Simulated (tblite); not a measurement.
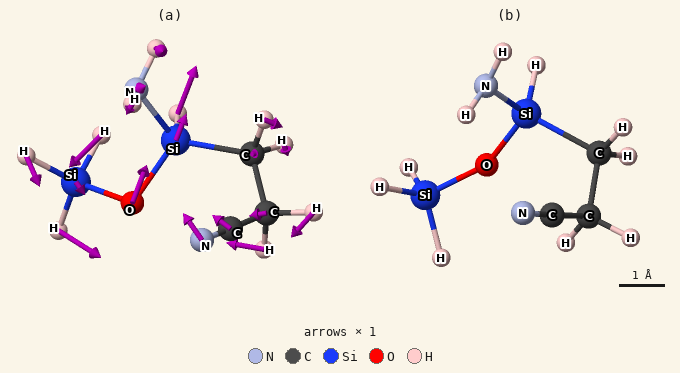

The structure of C$_{3}$H$_{10}$N$_{2}$OSi$_{2}$ before (left) and after (right) a relaxation, at one scale. The purple arrows give the displacements, at their true length.

Style: ball-and-stick. Shown at a tilt.

Method: GFN2-xTB geometry optimisation, gas phase in tblite 0.8.0. 

Question: Describe what moved and what it gained.

Answer: An H atom moves most after the best rigid fit: 1.33 Å. By element the largest moves are H 1.33 Å, O 1.10 Å, N 0.76 Å, Si 0.65 Å, C 0.54 Å. Near-neighbour distances that change, for instance: Si–Si 2.731 → 3.162 Å, O–Si 1.739 → 1.621 Å, C–Si 1.827 → 1.917 Å, C–C 1.469 → 1.535 Å. Among the angles between lasting bonds that change: Si–O–Si 104.3° → 154.4°, C–Si–O 115.0° → 104.0°, Si–N–H 108.0° → 118.9°. Among other motions, groups turn about O–Si by about 55°, O–Si by about 45°, C–Si by about 30°. After 113 geometry steps the energy has fallen by 33.4 kcal/mol.

The GFN2-xTB geometry optimisation behind this (18 atoms in its input) needed 0.98 s on one thread of Arm Neoverse V1, with a peak memory of 0.18 GiB. The host was shared, so the time is rough.
